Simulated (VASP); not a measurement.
## From one sheet to two: 1T-CdCl2 monolayer

Aim: relax 1T-CdCl2 monolayer, place its levels against the vacuum, then find how two sheets stack and bind.

Method: optB86b-vdW; plane waves and PAW (Cd, Cl), in the first sound run; inputs show where later runs differ, in VASP 6.6.1.

## (1) The structure

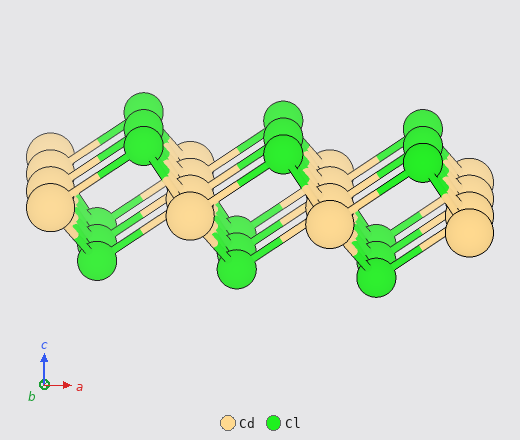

Start, viewed nearly edge on; cadmium orange, chlorine green. 3×3×1 cells are drawn. Some periodic images of atoms are drawn too.

The cell holds 3 atoms: 1 Cd and 2 Cl. Its edges and angles: a = 3.900 Å, b = 3.900 Å, c = 22.000 Å, α = 90.0°, β = 90.0°, γ = 120.0°. Vacuum lies along c.

Structure file:

```
Cd Cl
1.0
     3.90000    0.00000    0.00000
    -1.95000    3.37750    0.00000
     0.00000    0.00000   22.00000
Cd Cl
1 2
Direct
  0.00000 0.00000 0.50000
  0.33333 0.66667 0.43182
  0.66667 0.33333 0.56818
```

## (2) Relaxing the monolayer

The sheet's cell relaxes in its plane with the atoms, while the vacuum is kept.

The input, INCAR:

```
SYSTEM = CdCl2
PREC = Normal
ENCUT = 360
EDIFF = 1E-06
NELM = 120
ISMEAR = 0
SIGMA = 0.03
LREAL = .FALSE.
ALGO = Normal
GGA = MK
AGGAC = 0
LUSE_VDW = .TRUE.
PARAM1 = 0.1234
PARAM2 = 1
LASPH = .TRUE.
NBANDS = 19
LORBIT = 11
LWAVE = .FALSE.
LCHARG = .FALSE.
KPAR = 4
IBRION = 2
NSW = 50
ISIF = 3
EDIFFG = -0.015
POTIM = 0.4
IDIPOL = 3
LDIPOL = .TRUE.
DIPOL = 0.5 0.5 0.5
LATTICE_CONSTRAINTS = .TRUE. .TRUE. .FALSE.
```

The input, POSCAR:

```
CdCl2
1.0
    3.9000000000      0.0000000000      0.0000000000
   -1.9500000000      3.3774990748      0.0000000000
    0.0000000000      0.0000000000     22.0000000000
Cd Cl
1 2
Direct
    0.0000000000      0.0000000000      0.5000000000
    0.3333333333      0.6666666667      0.4318181818
    0.6666666667      0.3333333333      0.5681818182
```

The input, KPOINTS:

```
Automatic mesh
0
Gamma
9 9 1
0 0 0
```

PAW data sets: Cd and Cl (PBE family, release 64).

The run is started by

```sh
$ mpirun -np 4 vasp_std
```

The program printed:

```text
[banner, memory and clock lines left out]
running    4 mpi-ranks, on    1 nodes
 distrk:  each k-point on    1 cores,    4 groups
 distr:  one band on    1 cores,    1 groups

 POSCAR found type information on POSCAR CdCl
 POSCAR found :  2 types and       3 ions
|                                                                             |
|               ----> ADVICE to this user running VASP <----                  |
|                                                                             |
|     You have switched on vdW-DFT.                                           |
|     This routine was written and supplied by Jiri Klimes. We recommend      |
|     that you carefully read and cite the following publications:            |
|       J. Klimes, D.R. Bowler, A. Michelides                                 |
|          J. Phys.: Cond Matt. 22 022201 (2010)                              |
|       J. Klimes, D.R. Bowler, A. Michelides                                 |
|          Phys. Rev. B. 83, 195131 (2011)                                    |
|     and references therein.                                                 |
|                                                                             |

|                                                                             |
|               ----> ADVICE to this user running VASP <----                  |
|                                                                             |
|     You enforced a specific xc type in the INCAR file but a different       |
|     [... a line on the potential file left out ...]
|     I HOPE YOU KNOW WHAT YOU ARE DOING!                                     |
|                                                                             |

 LDA part: xc-table for (Slater+PW92), standard interpolation
 POSCAR, INCAR and KPOINTS ok, starting setup
 FFT: planning ... GRIDC
 FFT: planning ... GRID_SOFT
 FFT: planning ... GRID
 WAVECAR not read
 entering main loop
       N       E                     dE             d eps       ncg     rms          rms(c)
DAV:   1     0.202853102479E+03    0.20285E+03   -0.79307E+03   464   0.761E+02
DAV:   2     0.220018076476E+02   -0.18085E+03   -0.17532E+03   642   0.208E+02
DAV:   3    -0.118469772721E+01   -0.23187E+02   -0.23119E+02   519   0.830E+01
DAV:   4    -0.167106609630E+01   -0.48637E+00   -0.48614E+00   593   0.132E+01
DAV:   5    -0.167683033805E+01   -0.57642E-02   -0.57633E-02   585   0.147E+00    0.666E+00
DAV:   6    -0.102305337455E+01    0.65378E+00   -0.13483E+00   636   0.131E+01    0.583E+00
DAV:   7    -0.981327412235E+00    0.41726E-01   -0.31035E-01   615   0.381E+00    0.324E+00
DAV:   8    -0.978259623015E+00    0.30678E-02   -0.56245E-02   602   0.251E+00    0.602E-01
DAV:   9    -0.977643900858E+00    0.61572E-03   -0.68057E-03   564   0.974E-01    0.219E-01
DAV:  10    -0.978688024950E+00   -0.10441E-02   -0.14640E-03   504   0.251E-01    0.487E-02
DAV:  11    -0.979074303729E+00   -0.38628E-03   -0.27526E-04   586   0.173E-01    0.430E-02
DAV:  12    -0.979902759332E+00   -0.82846E-03   -0.45499E-04   518   0.109E-01    0.223E-02
DAV:  13    -0.980138354840E+00   -0.23560E-03   -0.47542E-05   596   0.332E-02    0.112E-02
DAV:  14    -0.980870643355E+00   -0.73229E-03   -0.61136E-04   556   0.861E-02    0.738E-03
DAV:  15    -0.980879658064E+00   -0.90147E-05   -0.37664E-06   595   0.899E-03    0.586E-03
DAV:  16    -0.980948531337E+00   -0.68873E-04   -0.17518E-05   553   0.155E-02    0.370E-03
DAV:  17    -0.980987155431E+00   -0.38624E-04   -0.70570E-06   511   0.112E-02    0.251E-03
DAV:  18    -0.981018592782E+00   -0.31437E-04   -0.25856E-06   546   0.145E-02    0.990E-04
DAV:  19    -0.981025721605E+00   -0.71288E-05   -0.40090E-07   476   0.625E-03    0.647E-04
DAV:  20    -0.981027151267E+00   -0.14297E-05   -0.71931E-08   437   0.187E-03    0.475E-04
DAV:  21    -0.981027463177E+00   -0.31191E-06   -0.59958E-08   452   0.187E-03
   1 F= -.98102746E+00 E0= -.98102746E+00  d E =-.981027E+00
 curvature:   0.00 expect dE= 0.000E+00 dE for cont linesearch  0.000E+00
 trial: gam= 0.00000 g(F)=  0.110E-01 g(S)=  0.487E-01 ort = 0.000E+00 (trialstep = 0.100E+01)
 search vector abs. value=  0.597E-01
 bond charge predicted
       N       E                     dE             d eps       ncg     rms          rms(c)
DAV:   1    -0.131346069692E+01   -0.33243E+00   -0.88146E+00   465   0.257E+01    0.386E+00
DAV:   2    -0.105559383331E+01    0.25787E+00   -0.70810E-01   516   0.862E+00    0.134E+00
DAV:   3    -0.102446492405E+01    0.31129E-01   -0.81117E-02   483   0.222E+00    0.101E+00
DAV:   4    -0.101940105663E+01    0.50639E-02   -0.67453E-03   545   0.695E-01    0.241E-01
DAV:   5    -0.101909096305E+01    0.31009E-03   -0.13113E-03   620   0.278E-01    0.640E-02
DAV:   6    -0.101910677254E+01   -0.15809E-04   -0.59648E-05   512   0.704E-02    0.327E-02
DAV:   7    -0.101912908713E+01   -0.22315E-04   -0.16337E-05   530   0.396E-02    0.181E-02
DAV:   8    -0.101913849030E+01   -0.94032E-05   -0.50819E-06   571   0.234E-02    0.367E-03
DAV:   9    -0.101915093827E+01   -0.12448E-04   -0.78521E-07   430   0.514E-03    0.281E-03
DAV:  10    -0.101917262062E+01   -0.21682E-04   -0.17452E-06   455   0.674E-03    0.158E-03
DAV:  11    -0.101919130893E+01   -0.18688E-04   -0.16586E-06   477   0.643E-03    0.103E-03
DAV:  12    -0.101920790778E+01   -0.16599E-04   -0.14252E-06   466   0.824E-03    0.571E-04
DAV:  13    -0.101921368419E+01   -0.57764E-05   -0.27693E-07   505   0.476E-03    0.443E-04
DAV:  14    -0.101921754868E+01   -0.38645E-05   -0.20198E-07   463   0.440E-03    0.382E-04
DAV:  15    -0.101921807956E+01   -0.53089E-06   -0.12541E-08   529   0.116E-03
   2 F= -.10192181E+01 E0= -.10192181E+01  d E =-.381906E-01
[...]
3 F= -.10215588E+01 E0= -.10215588E+01  d E =-.405313E-01
[...]
4 F= -.10215567E+01 E0= -.10215567E+01  d E =-.405292E-01
[...]
5 F= -.10216232E+01 E0= -.10216232E+01  d E =-.665736E-04
 ZBRENT: can't locate minimum, use default step
 trial-energy change:   -0.000067  1 .order   -0.000067   -0.000072   -0.000063
 step:   4.2553(harm=  8.8414)  dis= 0.00450  next Energy=    -1.021855 (dE=-0.298E-03)
 bond charge predicted
       N       E                     dE             d eps       ncg     rms          rms(c)
DAV:   1    -0.102225464241E+01   -0.63110E-03   -0.57960E-02   462   0.164E+00    0.197E-01
DAV:   2    -0.102184522177E+01    0.40942E-03   -0.32454E-03   482   0.483E-01    0.659E-02
DAV:   3    -0.102178998493E+01    0.55237E-04   -0.15126E-04   511   0.103E-01    0.439E-02
DAV:   4    -0.102177198794E+01    0.17997E-04   -0.41006E-05   527   0.492E-02    0.191E-02
DAV:   5    -0.102177089370E+01    0.10942E-05   -0.47852E-06   502   0.170E-02    0.420E-03
DAV:   6    -0.102177078256E+01    0.11114E-06   -0.35028E-07   452   0.481E-03
   6 F= -.10217708E+01 E0= -.10217708E+01  d E =-.214108E-03
 curvature:  -2.93 expect dE=-0.915E-04 dE for cont linesearch -0.504E-04
 trial: gam=-0.19981 g(F)=  0.546E-05 g(S)=  0.257E-04 ort = 0.344E-04 (trialstep = 0.170E+01)
 search vector abs. value=  0.202E-04
 reached required accuracy - stopping structural energy minimisation
```

The job ended after 4.9 min (4 MPI ranks of AMD EPYC 7R43, shared host; peak memory 1.6 GiB).

Lines that name or quote the potential files are left out of all logs, and their timing lines are given in words.

Parts of OUTCAR (step 2):

```text
ion  position               nearest neighbor table
   1  0.000  0.000  0.500-   2 2.71   3 2.71   3 2.71   2 2.71   3 2.71   2 2.71
   2  0.333  0.667  0.432-   1 2.71   1 2.71   1 2.71
   3  0.667  0.333  0.568-   1 2.71   1 2.71   1 2.71

  LATTYP: Found a hexagonal cell.
 ALAT       =     3.9000000000
 C/A-ratio  =     5.6410256410

 Subroutine GETGRP returns: Found 12 space group operations
 (whereof 12 operations were pure point group operations)

The static configuration has the point symmetry D_3d.

 Found     12 irreducible k-points:

   k-points           NKPTS =     12   k-points in BZ     NKDIM =     12   number of bands    NBANDS=     19

   dimension x,y,z NGX =    18 NGY =   18 NGZ =  108
   dimension x,y,z NGXF=    36 NGYF=   36 NGZF=  216

   ENCUT  =  360.0 eV  26.46 Ry    5.14 a.u.   6.03  6.03 34.04*2*pi/ulx,y,z

   NELECT =      26.0000    total number of electrons

 k-points in reciprocal lattice and weights: Automatic mesh
   0.00000000  0.00000000  0.00000000       0.012
   0.11111111 -0.00000000  0.00000000       0.074
   0.22222222  0.00000000  0.00000000       0.074
   0.33333333  0.00000000  0.00000000       0.074
   0.44444444  0.00000000  0.00000000       0.074
   0.11111111  0.11111111  0.00000000       0.074
   0.22222222  0.11111111  0.00000000       0.148
   0.33333333  0.11111111  0.00000000       0.148
   0.44444444  0.11111111  0.00000000       0.074
   0.22222222  0.22222222  0.00000000       0.074
   0.33333333  0.22222222  0.00000000       0.148
   0.33333333  0.33333333  0.00000000       0.025

 dipolmoment           0.000000      0.000000      0.000000 electrons x Angstroem

 average (electrostatic) potential at core
       1 -45.3437       2 -99.3880       3 -99.3880

 E-fermi :  -5.8509

 k-point     1 :       0.0000    0.0000    0.0000
  band No.  band energies     occupation
    ...
      9      -6.7627      2.00000
     10      -6.5457      2.00000
     11      -6.5457      2.00000
     12      -6.0154      2.00000
     13      -6.0153      2.00000
     14      -2.1244      0.00000
     15       0.2153      0.00000
     16       1.2221      0.00000
     17       1.2399      0.00000
     18       1.9624      0.00000
    ...

 k-point     2 :       0.1111   -0.0000    0.0000
  band No.  band energies     occupation
    ...
      9      -6.8465      2.00000
     10      -6.7020      2.00000
     11      -6.6370      2.00000
     12      -6.2849      2.00000
     13      -6.0358      2.00000
     14      -1.8028      0.00000
     15       0.6048      0.00000
     16       1.3186      0.00000
     17       1.4224      0.00000
     18       2.0790      0.00000
    ...

 k-point     3 :       0.2222    0.0000    0.0000
  band No.  band energies     occupation
    ...
      9      -7.4564      2.00000
     10      -6.8775      2.00000
     11      -6.8737      2.00000
     12      -6.5122      2.00000
     13      -6.0711      2.00000
     14      -1.2486      0.00000
     15       1.0622      0.00000
     16       1.6467      0.00000
     17       1.9909      0.00000
     18       2.4299      0.00000
    ...

Total vdW correction in eV:      5.4722804

  Total        0.0316287      0.0316287     -0.1917904      0.0000000      0.0000000      0.0000000
  in kB        0.1829216      0.1829216     -1.1092016      0.0000000      0.0000000      0.0000000
  external PRESSURE =      -0.2477861 kB  Pullay stress =       0.0000000 kB

  energy-cutoff  :      360.00
  volume of cell :      277.03
      direct lattice vectors                 reciprocal lattice vectors
     3.813176016 -0.000000000  0.000000000     0.262248581  0.151409289  0.000000000
    -1.906588008  3.302307299  0.000000000     0.000000000  0.302818578  0.000000000
     0.000000000  0.000000000 22.000000000     0.000000000  0.000000000  0.045454545

 POSITION                                       TOTAL-FORCE (eV/Angst)
 -----------------------------------------------------------------------------------
      3.81318     -0.00000     11.00000        -0.000000      0.000000      0.000000
     -0.00000      2.20154      9.52374         0.000000     -0.000000      0.008410
      1.90659      1.10077     12.47626        -0.000000      0.000000     -0.008410
 -----------------------------------------------------------------------------------
    total drift:                                0.000000      0.000000      0.000000

  FREE ENERGIE OF THE ION-ELECTRON SYSTEM (eV)
  ---------------------------------------------------
  free  energy   TOTEN  =        -1.0217707826 eV

  energy  without entropy=       -1.0217707826  energy(sigma->0) =       -1.02177078

Total vdW correction in eV:      5.4722749

 reached required accuracy - stopping structural energy minimisation

 vacuum level on the upper side and lower side of the slab         1.861         1.861

 total charge
# of ion       s       p       d       tot
------------------------------------------
    1        0.334   0.238   9.613  10.185
    2        1.609   3.491   0.000   5.100
    3        1.609   3.491   0.000   5.100
--------------------------------------------------
tot          3.552   7.220   9.613  20.385

[... 3 further parts left out ...]
```

CONTCAR:

```
CdCl2
   1.00000000000000
     3.8131760161413499   -0.0000000000000000    0.0000000000000000
    -1.9065880080706750    3.3023072991179108    0.0000000000000000
     0.0000000000000000    0.0000000000000000   22.0000000000000000
  Cd              Cl
     1     2
Direct
     1.0000000000000000    0.0000000000000000    0.5000000000000000
     0.3333333332999970    0.6666666667000030    0.4328971675716535
     0.6666666667000030    0.3333333332999970    0.5671028324283465
```

The gap is read on the k-mesh alone, so it is an upper bound where the band edges lie off the mesh. The PAW data sets were made with PBE, which is usual practice but a small mismatch for other functionals. The run keeps the 12 symmetry operations of its start, so it cannot find a distortion of lower symmetry.

The steps of the relaxation:

```csv
step,energy less that of the first step (eV),largest force (eV/Å),pressure (GPa),volume (Å³)
1,0.0000,0.3778,-0.74,289.79
2,-0.0382,0.1159,-0.22,279.62
3,-0.0405,0.0297,-0.05,276.67
4,-0.0405,0.0220,-0.03,276.41
5,-0.0406,0.0185,-0.03,276.57
6,-0.0407,0.0084,-0.02,277.03
```

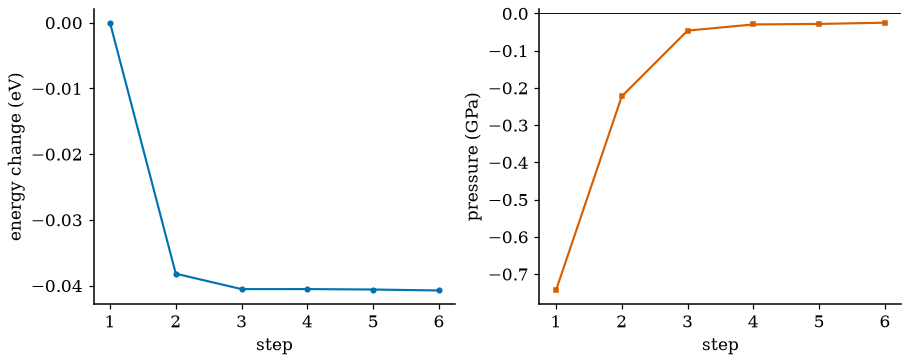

Energy and pressure along the relaxation.

```csv
cell as run,before,after,change
a (Å),3.900,3.813,-2.2 %
b (Å),3.900,3.813,-2.2 %
```

The atoms that moved most (Å, along periodic axes as changes of fractional coordinates times the final cell, across vacuum about the mean position):

```csv
atom,dx,dy,dz,length
Cl2,0.000,0.000,0.024,0.024
Cl3,0.000,0.000,-0.024,0.024
```

The relaxed structure:

```
Cd Cl
1.0
     3.81318    0.00000    0.00000
    -1.90659    3.30231    0.00000
     0.00000    0.00000   22.00000
Cd Cl
1 2
Direct
  0.00000 0.00000 0.50000
  0.33333 0.66667 0.43290
  0.66667 0.33333 0.56710
```

Numbers from this step:

```yaml
electronic_cycles: 66
electrons: 26
free_energy_toten: -1.022 eV
fermi_energy: -5.851 eV
metallic: no
dipole_moment: 0, 0, 0 e·Å
gap_on_the_k_mesh: 3.891 eV
least_direct_gap_on_the_k_mesh: 3.891 eV
```

The run ended after 6 ionic steps, 0.041 eV below its first step, once forces and stress met EDIFFG = -0.015.

(Part 1 of 6 ends here.)

[Lines on the potential files, build, host, timing and source positions are cut from VASP's logs without a mark.]

[Logs are printed without paths, hosts, clocks, repeated set-up lines and the standing remarks that a program may print on its own settings, such as how far it seeks lower states.]

[Hosts, paths, dates, database ids (printed as entryN), source tags and the programs' standing remarks are cut or masked in the printed files.]

[Runs that stopped without an error message from VASP are left out.]

[In band tables of VASP the shares of atoms and orbitals are scaled to a sum of 1 inside the atoms' spheres.]
